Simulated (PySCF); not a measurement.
# C2H5BrOSi: core binding energies at several levels of theory

How much do the core binding energies of C2H5BrOSi (`O=CC[SiH2]Br`) depend on the level of theory, and what does each level cost?

Programs: PySCF 2.14.0, with density-fitted response routines of our own. Each step states its level of theory. These are calculated values for one molecule in the gas phase, unless marked as measured. Atoms are numbered from 0 throughout.

**1. The molecule as given**

10 atoms, charge 0, multiplicity 1; geometry from: GFN2-xTB. The atoms were then displaced at random by about 0.01 Å, so the start is not that level's minimum.

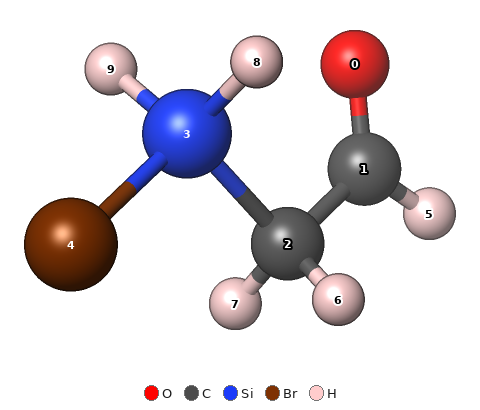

As it starts; oxygen red, carbon dark grey, silicon blue, bromine brown, hydrogen pink, atoms numbered.

**2. Optimising the geometry at PBE0-D3(BJ)/def2-SVP**

The job: settings as JSON, then the geometry in Å.

```
{"job": {"xc": "PBE0", "basis": "def2-SVP", "d3": "d3bj", "grid": 1, "shake": 0.01, "kind": "geom"}, "charge": 0, "multiplicity": 1}
O     -1.528820     0.802080     0.904530
C     -1.519160    -0.158610     0.202570
C     -0.265210    -0.633120    -0.401480
Si     1.092730     0.621570     0.206800
Br     2.978860    -0.082390    -0.685360
H     -2.431400    -0.730480    -0.014630
H     -0.333940    -0.675960    -1.479790
H     -0.035310    -1.652250    -0.079500
H      0.839170     1.945630    -0.330510
H      1.253520     0.542600     1.656320
```

Run with:

```
> OMP_NUM_THREADS=1 python probes_run.py task.json out
```

The driver reads the jobs from task.json and runs them one after another.

Standard output:

```text
step   0  E = -3017.02188720  max force = 0.028781
step   1  E = -3017.02601745  max force = 0.006097
step   2  E = -3017.02646364  max force = 0.003039
step   3  E = -3017.02598887  max force = 0.008951
step   4  E = -3017.02644427  max force = 0.003795
step   5  E = -3017.02654019  max force = 0.000560
step   6  E = -3017.02654343  max force = 0.000335
optimisation converged
```

It took 45 s on 1 thread of Arm Neoverse V1, shared host; peak memory 0.49 GiB.

Along the way: (the energy doesn't fall at every step)

```tsv
step	energy from step 0 (eV)	largest force component (eV/Å)
0	0.0000	1.4800
1	-0.1124	0.3135
2	-0.1245	0.1563
3	-0.1116	0.4603
4	-0.1240	0.1951
5	-0.1266	0.0288
6	-0.1267	0.0172
```

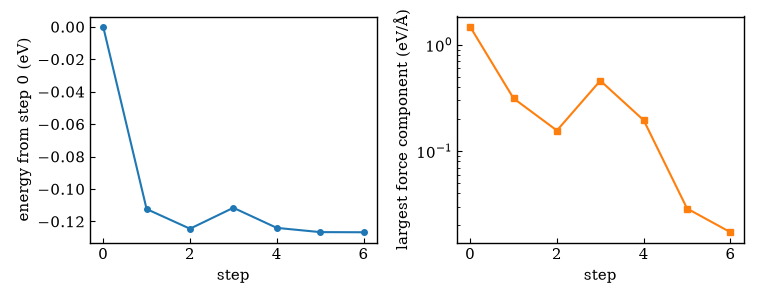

Energy and largest force along the relaxation.

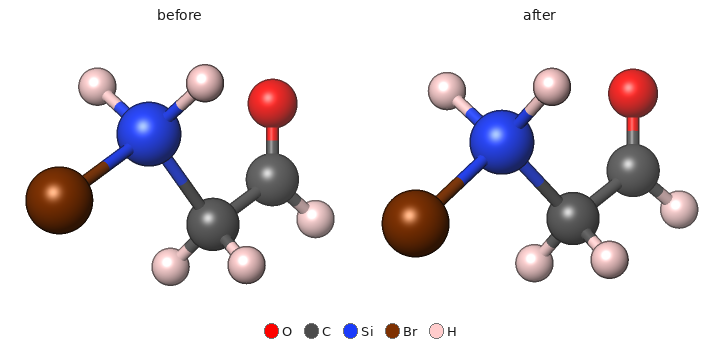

The geometry before (left) and after (right).

Close pairs (by a distance rule), those that changed most:

```tsv
bond	before (Å)	after (Å)	change (Å)
C2–Si3	1.946	1.890	-0.057
Si3–H8	1.451	1.486	+0.035
Si3–Br4	2.202	2.237	+0.035
C1–C2	1.471	1.498	+0.028
Si3–H9	1.461	1.486	+0.025
C2–H6	1.081	1.105	+0.023
C1–H5	1.098	1.120	+0.021
O0–C1	1.190	1.205	+0.015
```

The next job starts from the end point, and lists it.

```tsv
at the end point	value
rotational constants (GHz, main isotopes)	10.843, 0.895, 0.839
dipole moment (D)	2.31
```

**3. X-ray photoelectron lines: SCAN, X2C**

The job: settings as JSON, then the geometry in Å.

```
{"job": {"kind": "xps"}, "charge": 0, "multiplicity": 1}
O     -0.545153     0.280800    -1.028738
C     -0.526152    -0.679181    -1.756732
C      0.731950    -1.203220    -2.379490
Si     2.213047    -0.137339    -1.888547
Br     3.998395    -1.061554    -2.868622
H     -1.471886    -1.228087    -1.997585
H      0.618919    -1.243629    -3.477621
H      0.886688    -2.253135    -2.071797
H      2.083886     1.251331    -2.401823
H      2.448681    -0.160249    -0.422031
```

Method: delta-SCF UKS SCAN, pcX-2 on the ionised atom, pcseg-1 elsewhere, spin-free X2C.

Standard output:

```text
ground state, core basis on atom 0 (O), 143 functions
  cycle   1  E = -3043.03918397  |g| = 8.39e-01
  cycle   2  E = -3042.27196472  |g| = 2.06e+00
  cycle   3  E = -3043.16065319  |g| = 2.65e-01
  cycle   4  E = -3043.17509860  |g| = 9.95e-02
  cycle   5  E = -3043.17776860  |g| = 1.99e-02
  cycle   6  E = -3043.17784305  |g| = 8.41e-03
  cycle   7  E = -3043.17786134  |g| = 2.62e-03
  cycle   8  E = -3043.17786385  |g| = 5.01e-04
  cycle   9  E = -3043.17786519  |g| = 7.53e-05
  E(ground) = -3043.35978850 Eh
hole in O 1s of atom 0
  cycle   1  E = -3022.55513127  |g| = 2.22e+00
  cycle   2  E = -3020.75429689  |g| = 2.44e+00
  cycle   3  E = -3022.85273178  |g| = 8.85e-01
  cycle   4  E = -3023.33515807  |g| = 3.79e-01
  cycle   5  E = -3023.37576945  |g| = 1.39e-01
  cycle   6  E = -3023.35547886  |g| = 1.69e-01
  cycle   7  E = -3023.38325301  |g| = 2.64e-02
  cycle   8  E = -3023.38350544  |g| = 1.73e-02
  cycle   9  E = -3023.38383546  |g| = 4.73e-03
  cycle  10  E = -3023.38384976  |g| = 2.71e-03
  cycle  11  E = -3023.38385559  |g| = 5.45e-04
  cycle  12  E = -3023.38385858  |g| = 1.86e-04
  E(ion) = -3023.56677045 Eh   <S^2> = 0.7781   hole on atom = 1.000   binding energy = 538.595 eV
ground state, core basis on atom 1 (C), 143 functions
  cycle   1  E = -3043.15390549  |g| = 8.25e-02
  cycle   2  E = -3043.14987688  |g| = 1.55e-01
  cycle   3  E = -3043.15441448  |g| = 3.13e-02
  cycle   4  E = -3043.15460765  |g| = 5.97e-03
  cycle   5  E = -3043.15461575  |g| = 8.78e-04
  cycle   6  E = -3043.15461696  |g| = 2.20e-04
  E(ground) = -3043.33878814 Eh
hole in C 1s of atom 1
  cycle   1  E = -3031.79610869  |g| = 1.50e+00
  cycle   2  E = -3028.34522559  |g| = 2.72e+00
  cycle   3  E = -3032.01269989  |g| = 7.29e-01
  cycle   4  E = -3030.95655456  |g| = 1.17e+00
  cycle   5  E = -3032.27752499  |g| = 3.17e-01
  cycle   6  E = -3032.32905667  |g| = 1.66e-01
  cycle   7  E = -3032.13272284  |g| = 4.61e-01
  cycle   8  E = -3032.34062219  |g| = 1.11e-01
  cycle   9  E = -3032.34609321  |g| = 6.24e-02
  cycle  10  E = -3032.15657903  |g| = 4.23e-01
  cycle  11  E = -3032.16608804  |g| = 4.12e-01
  cycle  12  E = -3032.17064223  |g| = 4.07e-01
  cycle  13  E = -3032.16990959  |g| = 4.07e-01
  cycle  14  E = -3032.16809345  |g| = 4.09e-01
  cycle  15  E = -3032.17147190  |g| = 4.06e-01
  cycle  16  E = -3032.34490216  |g| = 8.24e-02
  cycle  17  E = -3032.34609852  |g| = 6.73e-02
  cycle  18  E = -3032.34525306  |g| = 7.32e-02
  cycle  19  E = -3032.34537475  |g| = 7.24e-02
  cycle  20  E = -3032.35072227  |g| = 1.01e-02
  cycle  21  E = -3032.34910043  |g| = 4.46e-02
  cycle  22  E = -3032.34972026  |g| = 3.52e-02
  cycle  23  E = -3032.35042021  |g| = 2.01e-02
  cycle  24  E = -3032.35068805  |g| = 1.05e-02
  cycle  25  E = -3032.35041793  |g| = 2.00e-02
  cycle  26  E = -3032.35078039  |g| = 2.68e-03
  cycle  27  E = -3032.35078450  |g| = 1.32e-03
  cycle  28  E = -3032.35078461  |g| = 1.95e-03
  cycle  29  E = -3032.35078804  |g| = 3.72e-04
  E(ion) = -3032.53303482 Eh   <S^2> = 1.0187   hole on atom = 1.000   binding energy = 294.040 eV
ground state, core basis on atom 2 (C), 143 functions
  cycle   1  E = -3043.15057475  |g| = 6.04e-02
  cycle   2  E = -3043.15034734  |g| = 4.15e-02
  cycle   3  E = -3043.15028505  |g| = 4.59e-02
  cycle   4  E = -3043.15067051  |g| = 1.21e-02
  cycle   5  E = -3043.15070696  |g| = 6.86e-04
  cycle   6  E = -3043.15070397  |g| = 2.32e-04
  E(ground) = -3043.33481961 Eh
hole in C 1s of atom 2
  cycle   1  E = -3031.87954245  |g| = 1.51e+00
  cycle   2  E = -3030.72668819  |g| = 2.12e+00
  cycle   3  E = -3032.25955304  |g| = 6.78e-01
  cycle   4  E = -3032.30671208  |g| = 6.05e-01
  cycle   5  E = -3032.45064848  |g| = 8.95e-02
  cycle   6  E = -3032.45373890  |g| = 3.82e-02
  cycle   7  E = -3032.45468426  |g| = 7.64e-03
  cycle   8  E = -3032.45472711  |g| = 2.74e-03
  cycle   9  E = -3032.45473301  |g| = 9.35e-04
  cycle  10  E = -3032.45473430  |g| = 4.79e-04
  E(ion) = -3032.63712516 Eh   <S^2> = 0.7681   hole on atom = 1.000   binding energy = 291.099 eV
ground state, core basis on atom 3 (Si), 154 functions
  cycle   1  E = -3043.24580029  |g| = 2.88e-01
  cycle   2  E = -3043.24583482  |g| = 3.98e-02
  cycle   3  E = -3043.24574831  |g| = 3.48e-02
  cycle   4  E = -3043.24598331  |g| = 1.03e-02
  cycle   5  E = -3043.24600815  |g| = 4.08e-03
  cycle   6  E = -3043.24601155  |g| = 3.82e-04
  E(ground) = -3043.38813284 Eh
hole in Si 1s of atom 3
  cycle   1  E = -2974.27938132  |g| = 4.35e+00
  cycle   2  E = -2973.58648759  |g| = 2.46e+00
  cycle   3  E = -2973.62952543  |g| = 1.62e+00
  cycle   4  E = -2975.28283063  |g| = 3.64e-01
  cycle   5  E = -2975.28134612  |g| = 3.78e-01
  cycle   6  E = -2975.33415090  |g| = 1.32e-01
  cycle   7  E = -2975.34251943  |g| = 2.13e-02
  cycle   8  E = -2975.34270622  |g| = 7.61e-03
  cycle   9  E = -2975.34274289  |g| = 2.77e-03
  cycle  10  E = -2975.34274744  |g| = 6.22e-04
  cycle  11  E = -2975.34274906  |g| = 3.60e-04
  E(ion) = -2975.49045210 Eh   <S^2> = 0.7526   hole on atom = 1.000   binding energy = 1847.590 eV
hole in Si 2p of atom 3
  cycle   1  E = -3038.93848768  |g| = 1.24e+00
  cycle   2  E = -3038.42427244  |g| = 1.38e+00
  cycle   3  E = -3039.12714665  |g| = 4.89e-01
  cycle   4  E = -3039.24415986  |g| = 2.38e-01
  cycle   5  E = -3039.25637136  |g| = 1.54e-01
  cycle   6  E = -3039.26727587  |g| = 2.22e-02
  cycle   7  E = -3039.26756624  |g| = 6.52e-03
  cycle   8  E = -3039.26759094  |g| = 2.77e-03
  cycle   9  E = -3039.26759715  |g| = 8.37e-04
  cycle  10  E = -3039.26759625  |g| = 2.68e-04
  E(ion) = -3039.41877762 Eh   <S^2> = 0.7523   hole on atom = 1.002   binding energy = 108.012 eV
  2p3/2 = 107.738 eV   2p1/2 = 108.366 eV
```

It took 34 s on 1 thread of Arm Neoverse V1, shared host; peak memory 0.47 GiB.

The holes in one table. −ε is the ground-state orbital energy:

```tsv
hole	stands for	environment	ΔSCF (eV; 2p as the shell's mean)	−ε (eV)	⟨S²⟩
O1s on O0	O0	aldehyde oxygen	538.60	517.2	0.778
C1s on C1	C1	aldehyde carbonyl carbon	294.04 (doubtful)	276.7	1.019
C1s on C2	C2	sp3 CH2 bonded to Si, α to a carbonyl	291.10	274.3	0.768
Si1s on Si3	Si3	silicon bonded to C, Br, 2 H	1847.59	1794.5	0.753
Si2p on Si3	Si3	silicon bonded to C, Br, 2 H	107.95	97.2	0.752
```

Doubtful: the ion did not converge, its hole moved, or its ⟨S²⟩ is well above 0.75.

With the spin-orbit splitting: Si3 2p3/2 107.74, 2p1/2 108.37 eV. The table gives each 2p level as the mean over the whole 2p shell (two parts 2p3/2, one part 2p1/2), which differs a little from the single hole in the log.

**4. X-ray photoelectron lines: B3LYP, X2C**

Settings changed since step 3:

```diff
@@ -1,2 +1,2 @@
-{"job": {"kind": "xps"}, "charge": 0, "multiplicity": 1}
+{"job": {"kind": "xps", "xc": "B3LYP"}, "charge": 0, "multiplicity": 1}
 O     -0.545153     0.280800    -1.028738
```

Level: delta-SCF UKS B3LYP, pcX-2 on the ionised atom, pcseg-1 elsewhere, spin-free X2C.

Standard output:

```text
ground state, core basis on atom 0 (O), 143 functions
  cycle   1  E = -3043.17893892  |g| = 8.56e-01
  cycle   2  E = -3042.59852811  |g| = 1.90e+00
  cycle   3  E = -3043.31690433  |g| = 1.79e-01
  cycle   4  E = -3043.32354751  |g| = 7.91e-02
  cycle   5  E = -3043.32517117  |g| = 1.11e-02
  cycle   6  E = -3043.32519916  |g| = 4.03e-03
  cycle   7  E = -3043.32520325  |g| = 1.15e-03
  cycle   8  E = -3043.32520284  |g| = 2.73e-04
  E(ground) = -3043.32861547 Eh
hole in O 1s of atom 0
  cycle   1  E = -3022.71399015  |g| = 2.23e+00
  cycle   2  E = -3021.00530142  |g| = 2.43e+00
  cycle   3  E = -3023.09931371  |g| = 8.17e-01
  cycle   4  E = -3023.50488355  |g| = 3.07e-01
  cycle   5  E = -3023.53240961  |g| = 1.09e-01
  cycle   6  E = -3023.53693082  |g| = 1.86e-02
  cycle   7  E = -3023.53710477  |g| = 6.52e-03
  cycle   8  E = -3023.53712775  |g| = 2.18e-03
  cycle   9  E = -3023.53713024  |g| = 7.36e-04
  cycle  10  E = -3023.53713160  |g| = 2.03e-04
  E(ion) = -3023.54060166 Eh   <S^2> = 0.7596   hole on atom = 1.000   binding energy = 538.459 eV
ground state, core basis on atom 1 (C), 143 functions
  cycle   1  E = -3043.30195784  |g| = 6.76e-02
  cycle   2  E = -3043.29991074  |g| = 1.17e-01
  cycle   3  E = -3043.30244509  |g| = 1.70e-02
  cycle   4  E = -3043.30249742  |g| = 4.28e-03
  cycle   5  E = -3043.30250022  |g| = 2.42e-04
  E(ground) = -3043.30606503 Eh
hole in C 1s of atom 1
  cycle   1  E = -3031.94734892  |g| = 1.50e+00
  cycle   2  E = -3029.54461883  |g| = 2.35e+00
  cycle   3  E = -3032.19201749  |g| = 7.02e-01
  cycle   4  E = -3032.37593284  |g| = 5.38e-01
  cycle   5  E = -3032.46963889  |g| = 2.07e-01
  cycle   6  E = -3032.48540754  |g| = 5.46e-02
  cycle   7  E = -3032.48684611  |g| = 1.90e-02
  cycle   8  E = -3032.48713683  |g| = 5.86e-03
  cycle   9  E = -3032.48720701  |g| = 3.06e-03
  cycle  10  E = -3032.48724625  |g| = 3.80e-03
  cycle  11  E = -3032.48726073  |g| = 1.19e-03
  cycle  12  E = -3032.48726332  |g| = 2.43e-04
  E(ion) = -3032.49085580 Eh   <S^2> = 0.8186   hole on atom = 1.000   binding energy = 294.297 eV
ground state, core basis on atom 2 (C), 143 functions
  cycle   1  E = -3043.29846168  |g| = 4.22e-02
  cycle   2  E = -3043.29843681  |g| = 1.71e-02
  cycle   3  E = -3043.29844565  |g| = 1.70e-02
  cycle   4  E = -3043.29850314  |g| = 4.25e-03
  cycle   5  E = -3043.29850895  |g| = 2.80e-04
  E(ground) = -3043.30184284 Eh
hole in C 1s of atom 2
  cycle   1  E = -3032.03288318  |g| = 1.52e+00
  cycle   2  E = -3031.21010256  |g| = 1.95e+00
  cycle   3  E = -3032.48828894  |g| = 5.26e-01
  cycle   4  E = -3032.51530292  |g| = 4.70e-01
  cycle   5  E = -3032.59838917  |g| = 5.04e-02
  cycle   6  E = -3032.59945107  |g| = 1.94e-02
  cycle   7  E = -3032.59968640  |g| = 3.22e-03
  cycle   8  E = -3032.59969547  |g| = 1.13e-03
  cycle   9  E = -3032.59969512  |g| = 4.33e-04
  E(ion) = -3032.60304786 Eh   <S^2> = 0.7599   hole on atom = 1.000   binding energy = 291.129 eV
ground state, core basis on atom 3 (Si), 154 functions
  cycle   1  E = -3043.36625501  |g| = 1.66e-01
  cycle   2  E = -3043.36632029  |g| = 4.15e-02
  cycle   3  E = -3043.36635796  |g| = 2.91e-02
  cycle   4  E = -3043.36650343  |g| = 1.22e-02
  cycle   5  E = -3043.36653191  |g| = 2.76e-03
  cycle   6  E = -3043.36653549  |g| = 1.45e-04
  E(ground) = -3043.36988872 Eh
hole in Si 1s of atom 3
  cycle   1  E = -2974.43771720  |g| = 4.39e+00
  cycle   2  E = -2974.44692287  |g| = 2.17e+00
  cycle   3  E = -2975.05834324  |g| = 8.43e-01
  cycle   4  E = -2975.45284010  |g| = 3.26e-01
  cycle   5  E = -2975.51567771  |g| = 9.86e-02
  cycle   6  E = -2975.51803949  |g| = 6.99e-02
  cycle   7  E = -2975.51992766  |g| = 1.26e-02
  cycle   8  E = -2975.52000598  |g| = 2.86e-03
  cycle   9  E = -2975.52001158  |g| = 5.28e-04
  cycle  10  E = -2975.52000948  |g| = 1.70e-04
  E(ion) = -2975.52330283 Eh   <S^2> = 0.7519   hole on atom = 1.000   binding energy = 1846.200 eV
hole in Si 2p of atom 3
  cycle   1  E = -3039.06710345  |g| = 1.23e+00
  cycle   2  E = -3038.84741927  |g| = 1.18e+00
  cycle   3  E = -3039.33297165  |g| = 3.15e-01
  cycle   4  E = -3039.39595640  |g| = 8.48e-02
  cycle   5  E = -3039.39882573  |g| = 5.55e-02
  cycle   6  E = -3039.40005652  |g| = 1.26e-02
  cycle   7  E = -3039.40012305  |g| = 2.22e-03
  cycle   8  E = -3039.40012612  |g| = 7.76e-04
  cycle   9  E = -3039.40012548  |g| = 2.22e-04
  E(ion) = -3039.40342576 Eh   <S^2> = 0.7531   hole on atom = 1.002   binding energy = 107.933 eV
  2p3/2 = 107.654 eV   2p1/2 = 108.278 eV
```

Run time: 45 s. Hardware: 1 thread of Arm Neoverse V1, shared host; peak memory 0.64 GiB.

Binding energies by hole, beside the orbital energy of the ground state; the difference holds orbital relaxation and, for a density functional, its self-interaction error:

```tsv
hole	stands for	environment	ΔSCF (eV; 2p as the shell's mean)	−ε (eV)	⟨S²⟩
O1s on O0	O0	aldehyde oxygen	538.46	521.5	0.760
C1s on C1	C1	aldehyde carbonyl carbon	294.30	280.1	0.819
C1s on C2	C2	sp3 CH2 bonded to Si, α to a carbonyl	291.13	277.6	0.760
Si1s on Si3	Si3	silicon bonded to C, Br, 2 H	1846.20	1804.0	0.752
Si2p on Si3	Si3	silicon bonded to C, Br, 2 H	107.86	99.8	0.753
```

With the spin-orbit splitting: Si3 2p3/2 107.65, 2p1/2 108.28 eV. The table gives each 2p level as the mean over the whole 2p shell (two parts 2p3/2, one part 2p1/2), which differs a little from the single hole in the log.

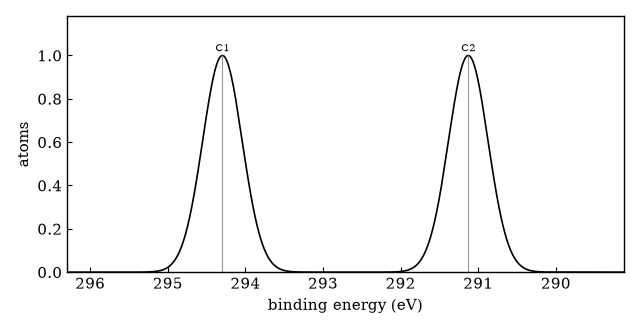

The C1s photoelectron lines, weighted by the number of atoms. Lines are broadened to a width of 0.60 eV (Gaussian).

**5. Core holes by ΔSCF: PBE0, X2C**

Settings changed since step 4:

```diff
@@ -1,2 +1,2 @@
-{"job": {"kind": "xps", "xc": "B3LYP"}, "charge": 0, "multiplicity": 1}
+{"job": {"kind": "xps", "xc": "PBE0"}, "charge": 0, "multiplicity": 1}
 O     -0.545153     0.280800    -1.028738
```

With the program's defaults for keys left out, this is: delta-SCF UKS PBE0, pcX-2 on the ionised atom, pcseg-1 elsewhere, spin-free X2C.

Standard output:

```text
ground state, core basis on atom 0 (O), 143 functions
  cycle   1  E = -3042.54039299  |g| = 7.95e-01
  cycle   2  E = -3042.11418569  |g| = 1.67e+00
  cycle   3  E = -3042.66478726  |g| = 1.36e-01
  cycle   4  E = -3042.66878391  |g| = 5.93e-02
  cycle   5  E = -3042.66969790  |g| = 8.28e-03
  cycle   6  E = -3042.66971294  |g| = 2.93e-03
  cycle   7  E = -3042.66971241  |g| = 9.01e-04
  cycle   8  E = -3042.66971412  |g| = 2.06e-04
  E(ground) = -3042.67241277 Eh
hole in O 1s of atom 0
  cycle   1  E = -3022.07476744  |g| = 2.23e+00
  cycle   2  E = -3020.49436677  |g| = 2.32e+00
  cycle   3  E = -3022.48121928  |g| = 7.99e-01
  cycle   4  E = -3022.87390169  |g| = 2.77e-01
  cycle   5  E = -3022.89636880  |g| = 1.02e-01
  cycle   6  E = -3022.90041959  |g| = 1.59e-02
  cycle   7  E = -3022.90053739  |g| = 5.85e-03
  cycle   8  E = -3022.90055837  |g| = 1.95e-03
  cycle   9  E = -3022.90055982  |g| = 6.32e-04
  cycle  10  E = -3022.90056085  |g| = 2.21e-04
  E(ion) = -3022.90331162 Eh   <S^2> = 0.7610   hole on atom = 1.000   binding energy = 537.945 eV
ground state, core basis on atom 1 (C), 143 functions
  cycle   1  E = -3042.64661937  |g| = 8.36e-02
  cycle   2  E = -3042.64444923  |g| = 1.23e-01
  cycle   3  E = -3042.64719476  |g| = 2.45e-02
  cycle   4  E = -3042.64730792  |g| = 2.65e-03
  cycle   5  E = -3042.64730887  |g| = 2.76e-04
  E(ground) = -3042.65014289 Eh
hole in C 1s of atom 1
  cycle   1  E = -3031.31341848  |g| = 1.50e+00
  cycle   2  E = -3029.12351534  |g| = 2.23e+00
  cycle   3  E = -3031.56476164  |g| = 6.90e-01
  cycle   4  E = -3031.76303026  |g| = 4.77e-01
  cycle   5  E = -3031.83674637  |g| = 1.94e-01
  cycle   6  E = -3031.85110661  |g| = 4.59e-02
  cycle   7  E = -3031.85222153  |g| = 1.45e-02
  cycle   8  E = -3031.85244090  |g| = 6.01e-03
  cycle   9  E = -3031.85255169  |g| = 4.05e-03
  cycle  10  E = -3031.85267208  |g| = 1.66e-03
  cycle  11  E = -3031.85268217  |g| = 6.26e-04
  cycle  12  E = -3031.85268558  |g| = 2.13e-04
  E(ion) = -3031.85553906 Eh   <S^2> = 0.8189   hole on atom = 1.000   binding energy = 293.736 eV
ground state, core basis on atom 2 (C), 143 functions
  cycle   1  E = -3042.64334650  |g| = 5.86e-02
  cycle   2  E = -3042.64333765  |g| = 1.57e-02
  cycle   3  E = -3042.64333475  |g| = 1.68e-02
  cycle   4  E = -3042.64339323  |g| = 3.68e-03
  cycle   5  E = -3042.64339525  |g| = 3.97e-04
  E(ground) = -3042.64601206 Eh
hole in C 1s of atom 2
  cycle   1  E = -3031.39618993  |g| = 1.52e+00
  cycle   2  E = -3030.76946147  |g| = 1.80e+00
  cycle   3  E = -3031.86837092  |g| = 4.84e-01
  cycle   4  E = -3031.90035603  |g| = 4.04e-01
  cycle   5  E = -3031.96168690  |g| = 4.14e-02
  cycle   6  E = -3031.96242031  |g| = 1.45e-02
  cycle   7  E = -3031.96255186  |g| = 2.73e-03
  cycle   8  E = -3031.96255831  |g| = 1.12e-03
  cycle   9  E = -3031.96255969  |g| = 4.46e-04
  E(ion) = -3031.96518770 Eh   <S^2> = 0.7630   hole on atom = 1.000   binding energy = 290.640 eV
ground state, core basis on atom 3 (Si), 154 functions
  cycle   1  E = -3042.70989644  |g| = 2.09e-01
  cycle   2  E = -3042.70992708  |g| = 3.46e-02
  cycle   3  E = -3042.70987787  |g| = 3.34e-02
  cycle   4  E = -3042.71009970  |g| = 1.15e-02
  cycle   5  E = -3042.71012062  |g| = 1.81e-03
  cycle   6  E = -3042.71012043  |g| = 1.23e-04
  E(ground) = -3042.71271357 Eh
hole in Si 1s of atom 3
  cycle   1  E = -2973.81133384  |g| = 4.38e+00
  cycle   2  E = -2974.00357019  |g| = 2.01e+00
  cycle   3  E = -2974.54140911  |g| = 7.40e-01
  cycle   4  E = -2974.84690272  |g| = 2.66e-01
  cycle   5  E = -2974.89160957  |g| = 5.24e-02
  cycle   6  E = -2974.89226454  |g| = 4.12e-02
  cycle   7  E = -2974.89292976  |g| = 9.86e-03
  cycle   8  E = -2974.89297147  |g| = 1.93e-03
  cycle   9  E = -2974.89297408  |g| = 3.85e-04
  E(ion) = -2974.89551227 Eh   <S^2> = 0.7520   hole on atom = 1.000   binding energy = 1845.400 eV
hole in Si 2p of atom 3
  cycle   1  E = -3038.42278777  |g| = 1.22e+00
  cycle   2  E = -3038.29650837  |g| = 1.08e+00
  cycle   3  E = -3038.70105194  |g| = 2.81e-01
  cycle   4  E = -3038.75192796  |g| = 6.64e-02
  cycle   5  E = -3038.75410992  |g| = 3.41e-02
  cycle   6  E = -3038.75457207  |g| = 1.05e-02
  cycle   7  E = -3038.75461797  |g| = 1.79e-03
  cycle   8  E = -3038.75462105  |g| = 7.17e-04
  cycle   9  E = -3038.75462108  |g| = 2.35e-04
  E(ion) = -3038.75716300 Eh   <S^2> = 0.7538   hole on atom = 1.002   binding energy = 107.636 eV
  2p3/2 = 107.359 eV   2p1/2 = 107.981 eV
```

It took 45 s on 1 thread of Arm Neoverse V1, shared host; peak memory 0.61 GiB.

Binding energies by hole, beside the orbital energy of the ground state; the difference holds orbital relaxation and, for a density functional, its self-interaction error:

```tsv
hole	stands for	environment	ΔSCF (eV; 2p as the shell's mean)	−ε (eV)	⟨S²⟩
O1s on O0	O0	aldehyde oxygen	537.94	523.6	0.761
C1s on C1	C1	aldehyde carbonyl carbon	293.74	281.4	0.819
C1s on C2	C2	sp3 CH2 bonded to Si, α to a carbonyl	290.64	279.1	0.763
Si1s on Si3	Si3	silicon bonded to C, Br, 2 H	1845.40	1807.8	0.752
Si2p on Si3	Si3	silicon bonded to C, Br, 2 H	107.57	100.6	0.754
```

With the spin-orbit splitting: Si3 2p3/2 107.36, 2p1/2 107.98 eV. The table gives each 2p level as the mean over the whole 2p shell (two parts 2p3/2, one part 2p1/2), which differs a little from the single hole in the log.

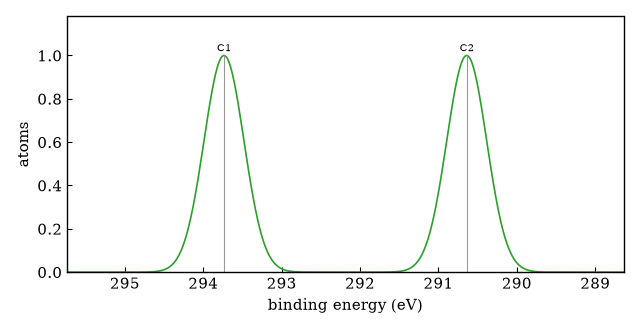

The C1s photoelectron lines, weighted by the number of atoms. Lines are broadened to a width of 0.60 eV (Gaussian).

[end of part 1 of 4]
